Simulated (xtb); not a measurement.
# BSnNH5F (SMILES N[B](F)[SnH3]): GFN2-xTB

Aim: a geometry optimisation of BSnNH5F. 

Program for the calculation: xtb 6.7.1.

3 further runs of the same task are left out: 3 set aside as unsound or not needed.

## Step 1: The structure to begin with

BSnNH5F: 9 atoms, total charge 0, spin state singlet. SMILES: `N[B](F)[SnH3]`. The shape comes from a force field and isn't a relaxed structure. The run starts from this shape.

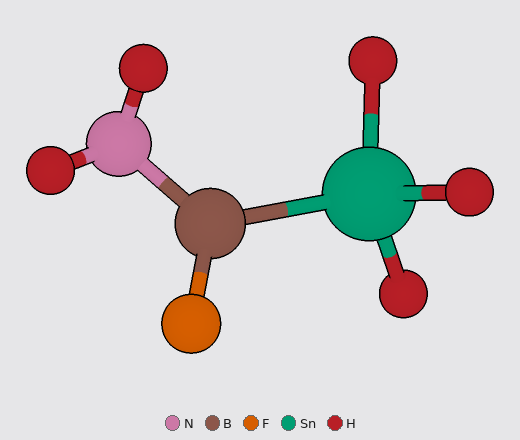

The structure, seen from a chosen angle (nitrogen pink, boron brown, fluorine orange, tin teal, hydrogen red).

## Step 2: A geometry optimisation at GFN2-xTB

Contents of struc.tmol:

```
$coord
      1.749697418791      2.896950149051      0.047432125728  n
      1.092639645259      0.371331183489     -1.055789985828  b
      2.188491824929     -0.418007418767     -3.425506546109  f
     -1.334524589211     -2.201530935189      0.983602447868  sn
      2.839313502250      3.900205748615     -1.289738080057  h
     -0.052156441040      3.996770753584      0.054046167164  h
     -3.996581780971     -2.967058988275     -0.942406418351  h
      0.230546587204     -4.955428816606      1.771807214449  h
     -2.549996432570     -0.710725995472      3.824049785793  h
$end
```

Command:

```sh
$ xtb -o --gfn 2 --json --parallel 1 -- struc.tmol | tee out.txt
```

Standard output:

```text
* xtb version 6.7.1
   ID    Z sym.   atoms
    1    7 n      1
    2    5 b      2
    3    9 f      3
    4   50 sn     4
    5    1 h      5-9

           -------------------------------------------------
          |                Calculation Setup                |
           -------------------------------------------------

          program call               : xtb -o --gfn 2 --json --parallel 1 -- struc.tmol
          coordinate file            : struc.tmol
          omp threads                :                     1

           -------------------------------------------------
          |                 G F N 2 - x T B                 |
           -------------------------------------------------

      * Hamiltonian:
        H0-scaling (s, p, d)           1.850000    2.230000    2.230000
        zeta-weighting                 0.500000
      * Dispersion:
        s8                             2.700000
        a1                             0.520000
        a2                             5.000000
        s9                             5.000000
      * Repulsion:
        kExp                           1.500000    1.000000
        rExp                           1.000000
      * Coulomb:
        alpha                          2.000000
        third order                    shell-resolved
        anisotropic                    true
        a3                             3.000000
        a5                             4.000000
        cn-shift                       1.200000
        cn-exp                         4.000000
        max-rad                        5.000000

          ...................................................
          :                      SETUP                      :
          :.................................................:
          :  # basis functions                  27          :
          :  # atomic orbitals                  26          :
          :  # shells                           14          :
          :  # electrons                        24          :
          :  max. iterations                   250          :
          :  Hamiltonian                  GFN2-xTB          :
          :  restarted?                      false          :
          :  GBSA solvation                  false          :
          :  PC potential                    false          :
          :  electronic temp.          300.0000000     K    :
          :  accuracy                    1.0000000          :
          :  -> integral cutoff          0.2500000E+02      :
          :  -> integral neglect         0.1000000E-07      :
          :  -> SCF convergence          0.1000000E-05 Eh   :
          :  -> wf. convergence          0.1000000E-03 e    :
          :  Broyden damping             0.4000000          :
          :  net charge                          0          :
          :  unpaired electrons                  0          :
          ...................................................

 iter      E             dE          RMSdq      gap      omega  full diag
   1    -12.9999783 -0.130000E+02  0.959E+00    2.70       0.0  T
   2    -13.1310202 -0.131042E+00  0.154E+01    1.88       1.0  T
   3    -13.5592362 -0.428216E+00  0.805E+00    3.12       1.0  T
[... 10 lines of this table left out ...]
  14    -13.5799404 -0.328660E-09  0.127E-04    3.63     263.2  T

   *** convergence criteria satisfied after 14 iterations ***

         #    Occupation            Energy/Eh            Energy/eV
      -------------------------------------------------------------
         1        2.0000           -0.8024242             -21.8351
       ...           ...                  ...                  ...
         6        2.0000           -0.5288474             -14.3907
         7        2.0000           -0.5109257             -13.9030
         8        2.0000           -0.5005110             -13.6196
[... 8 lines of this table left out ...]
        17                         -0.0888768              -2.4185
       ...                                ...                  ...
        26                          0.7032116              19.1354
      -------------------------------------------------------------
                  HL-Gap            0.1333258 Eh            3.6280 eV
             Fermi-level           -0.3422344 Eh           -9.3127 eV

 SCC (total)                   0 d,  0 h,  0 min,  0.007 sec
 SCC setup                      ...        0 min,  0.000 sec (  1.543%)
 Dispersion                     ...        0 min,  0.000 sec (  0.669%)
 classical contributions        ...        0 min,  0.000 sec (  0.356%)
 integral evaluation            ...        0 min,  0.001 sec ( 13.830%)
 iterations                     ...        0 min,  0.004 sec ( 55.151%)
 molecular gradient             ...        0 min,  0.002 sec ( 26.223%)
 printout                       ...        0 min,  0.000 sec (  1.587%)

[... 3 lines left out ...]
         :: total energy             -13.535779286556 Eh    ::
[... 39 lines left out ...]
          :   energy convergence         0.5000000E-05 Eh   :
          :   grad. convergence          0.1000000E-02 Eh/α :
[... 26 lines left out ...]
 * total energy  :   -13.5357793 Eh     change       -0.2528111E-10 Eh
[... 16 lines left out ...]
 * total energy  :   -13.5644245 Eh     change       -0.2864523E-01 Eh
[... 16 lines left out ...]
 * total energy  :   -13.5775014 Eh     change       -0.1307687E-01 Eh
[... 16 lines left out ...]
 * total energy  :   -13.5795775 Eh     change       -0.2076160E-02 Eh
[... 16 lines left out ...]
 * total energy  :   -13.5831713 Eh     change       -0.3593720E-02 Eh
[... 16 lines left out ...]
 * total energy  :   -13.5841169 Eh     change       -0.9456699E-03 Eh
[... 16 lines left out ...]
 * total energy  :   -13.5834659 Eh     change        0.6510651E-03 Eh
[... 16 lines left out ...]
 * total energy  :   -13.5850476 Eh     change       -0.1581708E-02 Eh
[... 16 lines left out ...]
 * total energy  :   -13.5850110 Eh     change        0.3660410E-04 Eh
[... 16 lines left out ...]
 * total energy  :   -13.5854074 Eh     change       -0.3963785E-03 Eh
[... 18 lines left out ...]
 * total energy  :   -13.5854488 Eh     change       -0.4145034E-04 Eh
[... 16 lines left out ...]
 * total energy  :   -13.5855035 Eh     change       -0.5471156E-04 Eh
[... 16 lines left out ...]
 * total energy  :   -13.5855301 Eh     change       -0.2655981E-04 Eh
[... 16 lines left out ...]
 * total energy  :   -13.5855472 Eh     change       -0.1714503E-04 Eh
[... 18 lines left out ...]
 * total energy  :   -13.5855506 Eh     change       -0.3417252E-05 Eh
[... 18 lines left out ...]
 * total energy  :   -13.5855538 Eh     change       -0.3161710E-05 Eh
[... 18 lines left out ...]
 * total energy  :   -13.5855575 Eh     change       -0.3657807E-05 Eh
[... 17 lines left out ...]
 * total energy  :   -13.5855594 Eh     change       -0.1981721E-05 Eh
[... 4 lines left out ...]
   *** GEOMETRY OPTIMIZATION CONVERGED AFTER 18 ITERATIONS ***
[... 2 lines left out ...]
 total energy gain   :        -0.0497802 Eh      -31.2375 kcal/mol
[... 15 lines left out ...]
 final structure:
[... 32 lines left out ...]
          |                Final Singlepoint                |
[... 18 lines left out ...]
          :  -> SCF convergence          0.1000000E-05 Eh   :
          :  -> wf. convergence          0.1000000E-03 e    :
[... 10 lines left out ...]
   *** convergence criteria satisfied after 3 iterations ***
[... 16 lines left out ...]
 SCC (total)                   0 d,  0 h,  0 min,  0.004 sec
 SCC setup                      ...        0 min,  0.000 sec (  1.621%)
 Dispersion                     ...        0 min,  0.000 sec (  0.638%)
 classical contributions        ...        0 min,  0.000 sec (  0.391%)
 integral evaluation            ...        0 min,  0.001 sec ( 22.660%)
 iterations                     ...        0 min,  0.001 sec ( 28.881%)
 molecular gradient             ...        0 min,  0.002 sec ( 42.278%)
 printout                       ...        0 min,  0.000 sec (  2.541%)

         :::::::::::::::::::::::::::::::::::::::::::::::::::::
         ::                     SUMMARY                     ::
         :::::::::::::::::::::::::::::::::::::::::::::::::::::
         :: total energy             -13.585559440114 Eh    ::
         :: gradient norm              0.000638227869 Eh/a0 ::
         :: HOMO-LUMO gap              4.991475698655 eV    ::
         ::.................................................::
         :: SCC energy               -13.678652156745 Eh    ::
         :: -> isotropic ES            0.045184718176 Eh    ::
         :: -> anisotropic ES          0.000471118731 Eh    ::
         :: -> anisotropic XC          0.000990931988 Eh    ::
         :: -> dispersion             -0.004047917788 Eh    ::
         :: repulsion energy           0.093092716631 Eh    ::
         :: add. restraining           0.000000000000 Eh    ::
         :: total charge               0.000000000000 e     ::
         :::::::::::::::::::::::::::::::::::::::::::::::::::::

           -------------------------------------------------
          |                Property Printout                |
           -------------------------------------------------

    * Orbital Energies and Occupations

         #    Occupation            Energy/Eh            Energy/eV
      -------------------------------------------------------------
         1        2.0000           -0.8077990             -21.9813
         2        2.0000           -0.7369015             -20.0521
         3        2.0000           -0.6381531             -17.3650
[... 19 lines of this table left out ...]
        23                          0.4792524              13.0411
       ...                                ...                  ...
        26                          0.7227736              19.6677
      -------------------------------------------------------------
                  HL-Gap            0.1834334 Eh            4.9915 eV
             Fermi-level           -0.3127401 Eh           -8.5101 eV

     #   Z          covCN         q      C6AA      α(0)
     1   7 n        2.574    -0.340    28.780     7.967
     2   5 b        2.504     0.394    17.391     7.276
     3   9 f        0.728    -0.290    12.216     4.128
[... 5 lines of this table left out ...]
     9   1 h        0.934    -0.027     3.571     2.955

 Mol. C6AA /au·bohr⁶  :       1512.252766
 Mol. C8AA /au·bohr⁸  :      88666.279378
 Mol. α(0) /au        :         65.067210

Wiberg/Mayer (AO) data.
largest (>0.10) Wiberg bond orders for each atom

 ---------------------------------------------------------------------------
     #   Z sym  total        # sym  WBO       # sym  WBO       # sym  WBO
 ---------------------------------------------------------------------------
     1   7 n    3.376 --     2 b    1.432     6 h    0.965     5 h    0.947
     2   5 b    3.394 --     1 n    1.432     3 f    1.069     4 sn   0.632
     3   9 f    1.140 --     2 b    1.069
     4  50 sn   3.007 --     9 h    0.812     7 h    0.809     8 h    0.805
                             2 b    0.632
     5   1 h    0.963 --     1 n    0.947
     6   1 h    0.970 --     1 n    0.965
     7   1 h    1.000 --     4 sn   0.809
     8   1 h    0.996 --     4 sn   0.805
     9   1 h    0.999 --     4 sn   0.812
 ---------------------------------------------------------------------------

Topologies differ in total number of bonds
Writing topology from bond orders to xtbtopo.mol

molecular dipole:
                 x           y           z       tot (Debye)
 q only:       -0.094       0.972       0.248
   full:        0.368       1.526      -0.104       3.998
molecular quadrupole (traceless):
                xx          xy          yy          xz          yz          zz
 q only:       -1.825       1.156       3.878       2.545      -0.621      -2.053
  q+dip:       -2.295      -0.709       4.155       3.908       0.990      -1.859
   full:       -2.167       0.131       4.130       3.821       0.193      -1.963

           -------------------------------------------------
          |                Geometry Summary                 |
           -------------------------------------------------

      molecular mass/u    :      167.5659508
   center of mass at/Å    :       -0.2310914      -0.7010794       0.1193288
  moments of inertia/u·Å² :        0.5613266E+02   0.2703237E+03   0.3197031E+03
rotational constants/cm⁻¹ :        0.3003177E+00   0.6236091E-01   0.5272903E-01

 * 8 selected distances

     #   Z          #   Z                                           value/Å
     1   7 n        2   5 b                                       1.3777598
     2   5 b        3   9 f                                       1.3288945
     2   5 b        4  50 sn                                      2.2211395 (max)
     1   7 n        5   1 h                                       1.0071736
     1   7 n        6   1 h                                       1.0037822 (min)
     4  50 sn       7   1 h                                       1.6592814
     4  50 sn       8   1 h                                       1.6576279
     4  50 sn       9   1 h                                       1.6642166

 * 5 distinct bonds (by element types)

   Z      Z             #   av. dist./Å        max./Å        min./Å
   1 H    7 N           2     1.0054779     1.0071736     1.0037822
   5 B    7 N           1     1.3777598     1.3777598     1.3777598
   5 B    9 F           1     1.3288945     1.3288945     1.3288945
   1 H   50 Sn          3     1.6603753     1.6642166     1.6576279
   5 B   50 Sn          1     2.2211395     2.2211395     2.2211395

optimized geometry written to: xtbopt.tmol

           -------------------------------------------------
          | TOTAL ENERGY              -13.585559440114 Eh   |
          | GRADIENT NORM               0.000638227869 Eh/α |
          | HOMO-LUMO GAP               4.991475698655 eV   |
           -------------------------------------------------

------------------------------------------------------------------------
------------------------------------------------------------------------
 total:
 * wall-time:     0 d,  0 h,  0 min,  0.116 sec
 *  cpu-time:     0 d,  0 h,  0 min,  0.116 sec
 * ratio c/w:     0.999 speedup
 SCF:
 * wall-time:     0 d,  0 h,  0 min,  0.007 sec
 *  cpu-time:     0 d,  0 h,  0 min,  0.007 sec
 * ratio c/w:     1.000 speedup
 ANC optimizer:
 * wall-time:     0 d,  0 h,  0 min,  0.096 sec
 *  cpu-time:     0 d,  0 h,  0 min,  0.096 sec
 * ratio c/w:     0.999 speedup
```

Standard error:

```text
normal termination of xtb
```

Wall time 0.15 s (1 thread of AMD EPYC 7R43 (Zen 3), shared host).

The path in brief:

```csv
step,energy from the first frame kept (eV)
0,0.0000
1,-0.7795
2,-1.1353
3,-1.1918
4,-1.2896
5,-1.3153
6,-1.2976
7,-1.3407
8,-1.3397
9,-1.3504
10,-1.3516
11,-1.3531
12,-1.3538
13,-1.3543
14,-1.3543
15,-1.3544
16,-1.3545
17,-1.3546
```

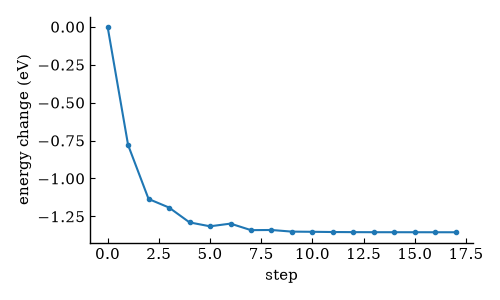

Energy along the run.

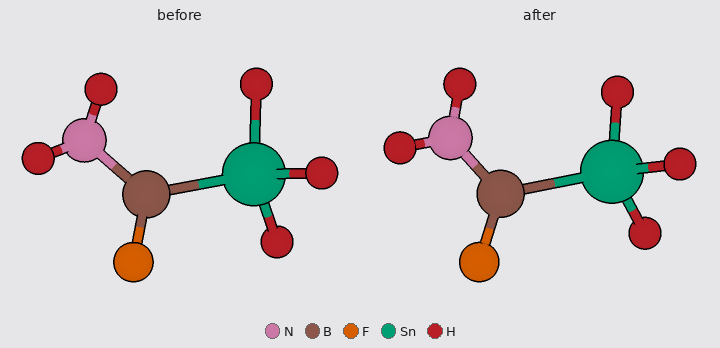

Before and after, at one scale.

After the run. Bond lengths: N1–B2 1.378 Å, B2–F3 1.329 Å, B2–Sn4 2.221 Å, N1–H5 1.007 Å, N1–H6 1.004 Å, Sn4–H7 1.659 Å, Sn4–H8 1.658 Å, Sn4–H9 1.664 Å. Some angles: N1–B2–F3 116.7°, N1–B2–Sn4 122.1°, F3–B2–Sn4 121.2°, B2–N1–H5 122.1°, B2–N1–H6 124.5°, B2–Sn4–H7 115.4°, B2–Sn4–H8 117.0°, B2–Sn4–H9 113.6°, H5–N1–H6 113.4°, H7–Sn4–H8 103.0°.

## Step 3: What came out

Level: GFN2-xTB.

```
                      quantity          value
       total energy at the end   -13.58556 Eh
                 dipole moment         4.00 D
                   HOMO energy      -11.01 eV
                   LUMO energy       -6.01 eV
                 HOMO–LUMO gap        4.99 eV
             dispersion energy  -10.63 kJ/mol
mean polarisability (D4 model)     65.1 bohr³
```

**Reading.** At the final geometry: Bond lengths: N1–B2 1.378 Å, B2–F3 1.329 Å, B2–Sn4 2.221 Å, N1–H5 1.007 Å, N1–H6 1.004 Å, Sn4–H7 1.659 Å, Sn4–H8 1.658 Å, Sn4–H9 1.664 Å. Some angles: N1–B2–F3 116.7°, N1–B2–Sn4 122.1°, F3–B2–Sn4 121.2°, B2–N1–H5 122.1°, B2–N1–H6 124.5°, B2–Sn4–H7 115.4°, B2–Sn4–H8 117.0°, B2–Sn4–H9 113.6°, H5–N1–H6 113.4°, H7–Sn4–H8 103.0°. The optimisation took 18 steps and changed the energy by -1.355 eV.
